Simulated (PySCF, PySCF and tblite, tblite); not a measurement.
# C₆H₁₂OS₂Se: a path driven as ring inversion, and NMR exchange, part 2 of 3

PySCF and tblite. Atoms count from 0. The steps go on from the part before.

## 8. Nudged elastic band, leg 2

The job: settings as JSON, then the geometry in Å.

```
{"job": {"xc": "GFN2-xTB", "basis": "xTB", "kind": "neb"}, "charge": 0, "multiplicity": 1}
C      2.883946     1.346450    -1.322312
S      1.123531     0.946856    -1.422883
C      1.196446    -0.668011    -0.522903
O      0.211057    -1.534350    -0.895660
C     -0.910618    -1.738614    -0.069734
C     -1.861874    -0.562869     0.149006
S     -2.578758    -0.094388    -1.482849
C     -1.251454     0.662478     0.827394
C     -0.331803     0.332108     1.988543
Se     1.438186    -0.418828     1.456731
H      3.451218     0.664131    -1.949980
H      2.994064     2.364853    -1.677985
H      3.202968     1.274654    -0.283890
H      2.158298    -1.100922    -0.829575
H     -0.578263    -2.111759     0.910957
H     -1.456981    -2.541264    -0.572394
H     -2.688237    -0.953292     0.752210
H     -3.405420     0.828274    -0.992449
H     -0.714331     1.260017     0.087983
H     -2.065989     1.284256     1.212162
H     -0.096313     1.239326     2.547482
H     -0.785300    -0.395090     2.666303
```

The log of the run:

```text
image   E - E0 / eV
  0       0.0000
  1       0.1980
  2       0.3230
  3       0.0465
  4      -0.0024
  5      -0.0452
  6      -0.1072
```

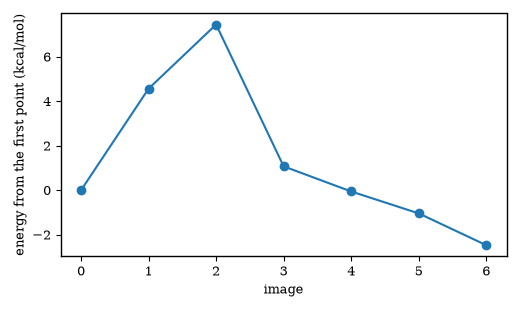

Energy along the band.

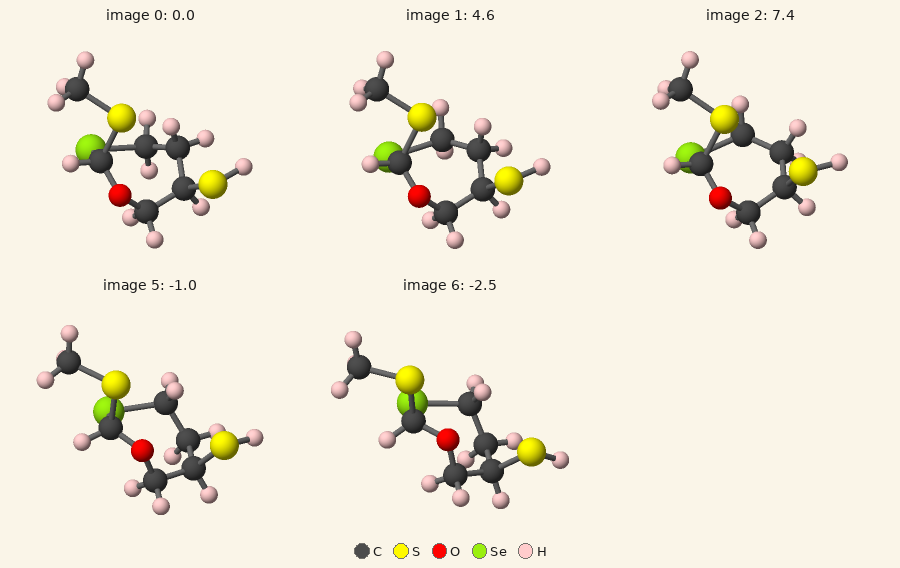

Images along the band, with energies in kcal/mol.

## 9. Saddle search, leg 2

The job: settings as JSON, then the geometry in Å.

```
{"job": {"xc": "GFN2-xTB", "basis": "xTB", "kind": "saddle"}, "charge": 0, "multiplicity": 1}
C      2.779926     1.318040    -1.161326
S      1.025858     0.876212    -1.255599
C      1.179843    -0.818927    -0.559062
O      0.195934    -1.680117    -0.948885
C     -0.955414    -1.811659    -0.147038
C     -1.829902    -0.573826     0.025292
S     -2.072860     0.141441    -1.661012
C     -1.438672     0.498895     1.069195
C     -0.045642     0.603755     1.722061
Se     1.373645    -0.741057     1.430174
H      3.345519     0.716155    -1.867655
H      2.852412     2.367612    -1.425335
H      3.138712     1.160998    -0.146079
H      2.129019    -1.208383    -0.944124
H     -0.681531    -2.198835     0.845855
H     -1.535042    -2.576013    -0.670353
H     -2.815370    -0.953433     0.308092
H     -3.147202     0.857399    -1.325791
H     -1.615313     1.466984     0.594401
H     -2.160382     0.405832     1.882704
H      0.425077     1.541977     1.424416
H     -0.148615     0.606952     2.810070
```

The log of the run:

```text
step      E/eV     max force
  0    -888.89269   0.0405
  1    -888.88838   0.0590
  2    -888.88710   0.0822
  3    -888.88743   0.0354
  4    -888.88753   0.0061
  5    -888.88753   0.0104
  6    -888.88754   0.0000
lowest wavenumbers (cm-1): -186.1 70.3 73.7 104.8 123.0 153.9
```

Point group C1; 1 imaginary mode, 186i cm⁻¹, carried by C7, C8, H19, H18. It was not shown to link both ends.

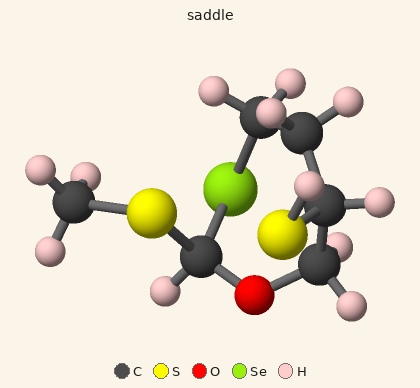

The saddle point.

## 10. Saddle search, leg 2

The job: settings as JSON, then the geometry in Å.

```
{"job": {"xc": "GFN2-xTB", "basis": "xTB", "kind": "saddle"}, "charge": 0, "multiplicity": 1}
C      2.814256     1.309317    -1.157255
S      1.047787     0.920786    -1.245687
C      1.181655    -0.786936    -0.572373
O      0.191743    -1.636302    -0.969932
C     -0.941551    -1.796372    -0.149571
C     -1.844258    -0.583790     0.044951
S     -2.225619     0.072714    -1.641075
C     -1.408808     0.553093     0.999610
C     -0.063680     0.577493     1.753683
Se     1.386343    -0.726711     1.414310
H      3.353852     0.708656    -1.884968
H      2.923603     2.362814    -1.388170
H      3.173019     1.109355    -0.149188
H      2.129878    -1.175040    -0.961974
H     -0.639692    -2.176298     0.837690
H     -1.511631    -2.575527    -0.661627
H     -2.791620    -0.993121     0.405899
H     -3.327116     0.724270    -1.266386
H     -1.436865     1.470934     0.408068
H     -2.189053     0.639765     1.757829
H      0.409322     1.548440     1.599591
H     -0.231565     0.452462     2.826577
```

The log of the run:

```text
step      E/eV     max force
  0    -888.88511   0.2020
  1    -888.88617   0.0931
  2    -888.88690   0.0574
  3    -888.88710   0.1017
  4    -888.88721   0.0511
  5    -888.88742   0.0487
  6    -888.88753   0.0033
lowest wavenumbers (cm-1): -185.9 70.4 73.7 104.8 123.1 154.1
```

Point group C1; 1 imaginary mode, 186i cm⁻¹, carried by C7, C8, H19, H18. It was not shown to link both ends.

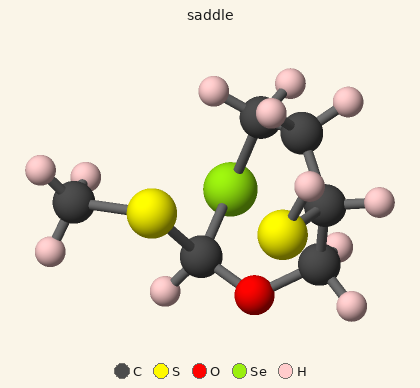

The saddle point.

## 11. Shieldings, start: CAM-B3LYP/pcSseg-1

The job: settings as JSON, then the geometry in Å.

```
{"job": {"kind": "nmr", "xc": "CAM-B3LYP", "basis": "pcSseg-1", "pop": false}, "charge": 0, "multiplicity": 1}
C      3.495613     0.571373    -1.571530
S      1.885704    -0.150586    -1.967302
C      1.379685    -0.554465    -0.258869
O      0.264622    -1.315042    -0.181004
C     -0.908787    -0.784689    -0.782604
C     -1.982868    -0.576827     0.280971
S     -3.579201    -0.377673    -0.609213
C     -1.723548     0.631672     1.172806
C     -0.394157     0.556023     1.912402
Se     1.153696     1.160390     0.862461
H      4.144305    -0.189797    -1.146671
H      3.909152     0.943801    -2.502355
H      3.351107     1.393117    -0.869189
H      2.195390    -1.109843     0.212772
H     -1.255198    -1.512418    -1.524082
H     -0.690741     0.157059    -1.295904
H     -2.054831    -1.489919     0.879146
H     -4.337709    -0.344552     0.484518
H     -1.758856     1.540502     0.565363
H     -2.526394     0.697498     1.913732
H     -0.400187     1.230590     2.770261
H     -0.177205    -0.456828     2.254953
```

The log of the run:

```text
coarse grid: 85888 points
cycle   1  E = -3508.5539147549  dE =  4.926e-01  |g| = 9.069e-01  |ddm| = 4.379e+00
cycle   2  E = -3508.5492276951  dE =  4.687e-03  |g| = 8.155e-01  |ddm| = 1.018e+00
cycle   3  E = -3508.6497510697  dE = -1.005e-01  |g| = 1.829e-01  |ddm| = 5.857e-01
cycle   4  E = -3508.6555467495  dE = -5.796e-03  |g| = 3.853e-02  |ddm| = 1.399e-01
cycle   5  E = -3508.6557717087  dE = -2.250e-04  |g| = 1.101e-02  |ddm| = 4.104e-02
cycle   6  E = -3508.6557981440  dE = -2.644e-05  |g| = 4.322e-03  |ddm| = 1.651e-02
cycle   7  E = -3508.6558028443  dE = -4.700e-06  |g| = 1.204e-03  |ddm| = 5.931e-03
final grid: 179488 points
cycle   8  E = -3508.6558865410  dE = -9.911e-08  |g| = 1.421e-03  |ddm| = 3.586e-03
cycle   9  E = -3508.6558862356  dE =  3.054e-07  |g| = 1.903e-03  |ddm| = 2.958e-03
cycle  10  E = -3508.6558869781  dE = -7.425e-07  |g| = 9.865e-05  |ddm| = 1.674e-03
cycle  11  E = -3508.6558869803  dE = -2.245e-09  |g| = 3.314e-05  |ddm| = 1.351e-04
cycle  12  E = -3508.6558869809  dE = -5.166e-10  |g| = 1.279e-05  |ddm| = 1.014e-04
converged SCF energy = -3508.6558869809

GIAO shielding tensors (ppm)
atom      isotropic    diamagn.    paramagn.     s11        s22        s33       span
  0 C      167.248     251.269     -84.021    155.127    163.498    183.120     27.992
  1 S      443.536    1057.580    -614.044    214.521    409.045    707.043    492.522
  2 C       82.032     243.648    -161.617     45.139     86.186    114.771     69.632
  3 O      252.480     398.013    -145.533    212.624    260.057    284.759     72.135
  4 C      110.520     244.882    -134.361     76.081     98.934    156.546     80.465
  5 C      139.880     246.242    -106.361    122.595    141.033    156.013     33.418
  6 S      540.134    1053.946    -513.812    340.835    484.170    795.395    454.560
  7 C      133.512     246.712    -113.200    114.327    130.101    156.108     41.782
  8 C      154.372     246.931     -92.558    140.761    157.353    165.004     24.243
  9 Se    1183.545    3001.517   -1817.971    738.497   1026.534   1785.605   1047.108
 10 H       29.620      29.225       0.395     24.638     26.846     37.376     12.738
 11 H       29.805      27.998       1.807     24.724     26.203     38.487     13.763
 12 H       29.825      31.764      -1.940     22.637     31.969     34.869     12.232
 13 H       25.148      31.416      -6.268     22.832     23.781     28.831      5.998
 14 H       27.790      29.543      -1.753     21.168     29.992     32.210     11.043
 15 H       27.442      29.665      -2.223     22.646     28.330     31.350      8.704
 16 H       28.817      31.066      -2.249     23.454     30.193     32.805      9.351
 17 H       30.073      29.330       0.743     22.553     27.924     39.740     17.187
 18 H       29.685      30.301      -0.615     25.566     30.470     33.020      7.454
 19 H       29.546      30.833      -1.287     23.305     30.424     34.910     11.605
 20 H       29.489      30.027      -0.539     21.469     28.587     38.410     16.942
 21 H       29.124      31.269      -2.145     24.287     27.771     35.312     11.025
```

Run time: 3.4 min. Hardware: 1 thread of Arm Neoverse N1, shared host; peak memory 1.6 GiB.

In short: HOMO -7.43 eV, LUMO 1.15 eV; dipole 1.88 D.

## 12. Shieldings, saddle of leg 2: CAM-B3LYP/pcSseg-1

The job: settings as JSON, then the geometry in Å.

```
{"job": {"kind": "nmr", "xc": "CAM-B3LYP", "basis": "pcSseg-1", "pop": false}, "charge": 0, "multiplicity": 1}
C      2.720147     1.338403    -1.141211
S      0.981498     0.852812    -1.280242
C      1.166595    -0.839476    -0.584336
O      0.182458    -1.713761    -0.941134
C     -0.958210    -1.824112    -0.120036
C     -1.819840    -0.574724     0.028753
S     -2.055211     0.090177    -1.679816
C     -1.398269     0.526715     1.030129
C     -0.026301     0.576037     1.734487
Se     1.407688    -0.747299     1.397851
H      3.318332     0.762211    -1.842116
H      2.769951     2.393716    -1.385874
H      3.059328     1.174322    -0.120009
H      2.109806    -1.223152    -0.989765
H     -0.671020    -2.188287     0.877676
H     -1.548946    -2.598213    -0.615925
H     -2.809051    -0.930939     0.327504
H     -3.070742     0.891616    -1.356682
H     -1.501188     1.477448     0.503517
H     -2.149127     0.518783     1.823492
H      0.450088     1.534050     1.517098
H     -0.157984     0.503674     2.816640
```

The log of the run:

```text
coarse grid: 85888 points
cycle   1  E = -3508.5224761934  dE =  5.254e-01  |g| = 9.317e-01  |ddm| = 4.437e+00
cycle   2  E = -3508.5077094885  dE =  1.477e-02  |g| = 8.791e-01  |ddm| = 1.201e+00
cycle   3  E = -3508.6259746712  dE = -1.183e-01  |g| = 1.859e-01  |ddm| = 7.190e-01
cycle   4  E = -3508.6318007904  dE = -5.826e-03  |g| = 3.980e-02  |ddm| = 1.383e-01
cycle   5  E = -3508.6320304544  dE = -2.297e-04  |g| = 1.065e-02  |ddm| = 4.269e-02
cycle   6  E = -3508.6320549382  dE = -2.448e-05  |g| = 4.120e-03  |ddm| = 1.695e-02
cycle   7  E = -3508.6320595012  dE = -4.563e-06  |g| = 1.210e-03  |ddm| = 6.275e-03
final grid: 179488 points
cycle   8  E = -3508.6320667612  dE = -6.231e-08  |g| = 1.453e-03  |ddm| = 3.530e-03
cycle   9  E = -3508.6320664174  dE =  3.438e-07  |g| = 1.940e-03  |ddm| = 3.237e-03
cycle  10  E = -3508.6320672691  dE = -8.517e-07  |g| = 9.872e-05  |ddm| = 1.781e-03
cycle  11  E = -3508.6320672717  dE = -2.598e-09  |g| = 3.470e-05  |ddm| = 1.536e-04
cycle  12  E = -3508.6320672723  dE = -6.066e-10  |g| = 1.363e-05  |ddm| = 1.083e-04
converged SCF energy = -3508.6320672723

GIAO shielding tensors (ppm)
atom      isotropic    diamagn.    paramagn.     s11        s22        s33       span
  0 C      164.120     250.337     -86.217    146.792    158.961    186.607     39.815
  1 S      445.967    1057.084    -611.117    228.678    412.870    696.352    467.674
  2 C       78.676     244.211    -165.535     34.840     87.266    113.922     79.082
  3 O      245.609     395.302    -149.693    168.062    253.980    314.785    146.723
  4 C      114.974     241.166    -126.193     85.576    108.073    151.272     65.695
  5 C      139.740     247.423    -107.683    121.599    145.950    151.672     30.073
  6 S      491.147    1055.505    -564.358    221.812    506.712    744.918    523.105
  7 C      148.713     242.412     -93.699    117.415    156.440    172.283     54.868
  8 C      156.479     242.080     -85.601    123.036    168.197    178.204     55.168
  9 Se    1488.590    2998.816   -1510.226    981.202   1406.757   2077.812   1096.609
 10 H       29.596      29.105       0.492     23.977     26.893     37.919     13.943
 11 H       29.938      29.178       0.760     24.737     26.523     38.554     13.817
 12 H       29.491      30.930      -1.440     23.101     30.999     34.371     11.270
 13 H       25.683      30.832      -5.149     22.344     25.489     29.216      6.873
 14 H       26.123      28.873      -2.750     20.853     27.232     30.285      9.432
 15 H       27.819      27.954      -0.135     22.168     26.403     34.884     12.716
 16 H       28.373      30.408      -2.035     23.111     27.372     34.635     11.524
 17 H       29.753      30.744      -0.992     23.079     27.106     39.073     15.994
 18 H       29.164      30.095      -0.931     24.239     29.575     33.677      9.438
 19 H       29.314      29.549      -0.234     22.607     29.453     35.883     13.277
 20 H       28.069      29.278      -1.209     21.902     27.359     34.945     13.042
 21 H       29.450      28.726       0.724     22.044     28.108     38.197     16.152
```

Run time: 3.3 min. Hardware: 1 thread of Arm Neoverse N1, shared host; peak memory 1.6 GiB.

In short: HOMO -7.45 eV, LUMO 1.03 eV; dipole 2.55 D.

[end of part 2 of 3]
